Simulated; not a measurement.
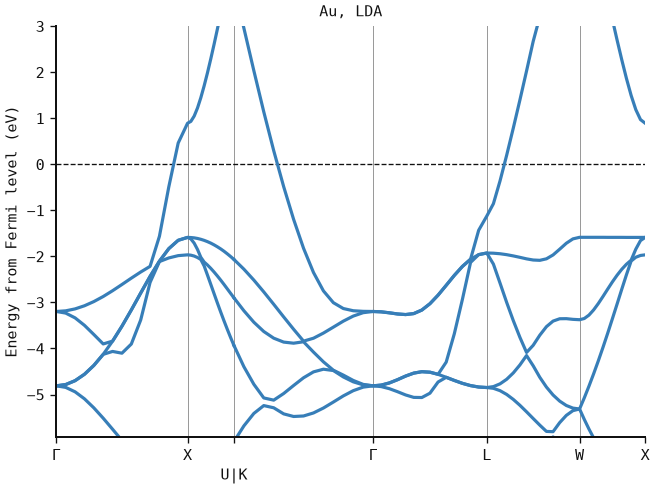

Band structure. Energies are counted from the Fermi level.

Calculation on Au, space group Fm-3m (No. 225), 1 atom in the cell, fcc type; a = 2.86 Å, b = 2.86 Å, c = 2.86 Å, α = 60.00°, β = 60.00°, γ = 60.00°.

DFT LDA, scalar-relativistic, plane waves, PAW, no spin polarisation, 18×18×18 k mesh.

Question: Is there a gap at the Fermi level?

Answer: A metal: 1 band crosses the Fermi level along this path.

Question: On which lines of the path do bands cross the Fermi level?

Answer: Bands cross the Fermi level on Γ–X, K–Γ and L–W, and not on X–U, Γ–L and W–X.

Spin-orbit coupling is left out, which matters for Au.

Timing: the LDA single point behind this took 6 s of wall time on 4 threads (processor not recorded). The program was a development build.
